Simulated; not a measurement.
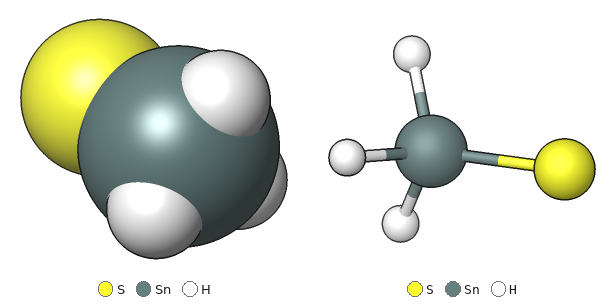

Both panels show the same species.

The species has charge −1 and is a spin singlet. Computed geometry: PBE0-D4/def2-TZVPD optimisation. No frequency run is at hand to confirm it as a minimum.

What does the picture show?

Formula H3SSn(-). SMILES: `[S-][SnH3]`. The point group is C3v. Coordination: 1 Sn tetrahedral.

Time and hardware: a run of the PBE0-D4/def2-TZVPD relaxation behind this took 12 s of wall time on 2 threads of Intel Xeon Platinum 8375C. Shared host; development build.
